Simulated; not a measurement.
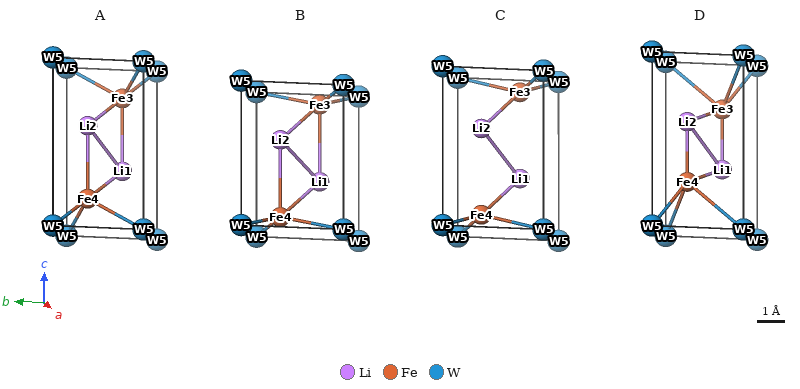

4 geometries from one relaxation of solid Li$_{2}$Fe$_{2}$W (a generated structure, set up in P-3m1) (coarse preliminary run), in shuffled order. A ball-and-stick model of the cell of the calculation, seen from a free direction.

These are results of DFT PBE, scalar-relativistic, plane waves, PAW, not measurements. Set-up: plane-wave cutoff 420 eV; k-point mesh 6 × 6 × 4; occupations gaussian; smearing width 0.1 eV; collinear spin; cell and atoms relaxed; force threshold 0.04 eV/Å; at most 70 steps.

### Order the frames from highest to lowest energy.

D, A, C, B. They are steps 0, 3, 6, 14, at +865 meV per atom, +274 meV per atom, +27.0 meV per atom relative to the last. After 12 accepted moves (14 points after the start) the energy has fallen by 865 meV per atom. The largest force component goes from 3.3 to 0.004 eV/Å. The pressure goes from −7.67 to 0.00 GPa. At 2 points the geometry stayed and the basis and grid were re-selected for the new cell (energy shift of 7.4 meV per atom at most each time). The largest moves relative to the cell, 1.01 Å, are those of Fe3 and Fe4. Fe3 goes along +c. By element the largest moves are Fe 1.01 Å, Li 0.01 Å. W stays in place. Cell: a = b 3.683 → 4.125 Å (+12.0 %), c 6.539 → 5.431 Å (−17.0 %). Volume +4.2 %. Near-neighbour distances that change, for instance: Li1–Fe3 4.276 → 2.531 Å, Fe3–Fe4 4.213 → 2.586 Å, Li1–Fe3 (another image) 2.263 → 2.899 Å, Li1–Fe4 2.221 → 2.826 Å. New near contacts form, among them: Fe3–Fe4 (4.21 → 2.59 Å), Li1–Fe3 (4.28 → 2.53 Å), Li2–Fe4 (4.28 → 2.53 Å). Among the angles between lasting bonds that change: Fe3–W5–Fe4 97.7° → 64.2°, Fe3–W5–Fe3 82.3° → 115.8°. The space group stays P-3m1 (No. 164).

The PBE cell relaxation behind this (5 atoms in its input) took 1.8 min of wall time on one thread of AMD EPYC 7B13 (Zen 3), with a peak memory of 0.51 GiB. Launch command: `dft run input.yaml --threads 1 --pin off --max-ram 2560MiB --backend cpu --events-out ev --progress --plain --runs-dir out`. The host was shared, so the time is rough. The program was a development build.
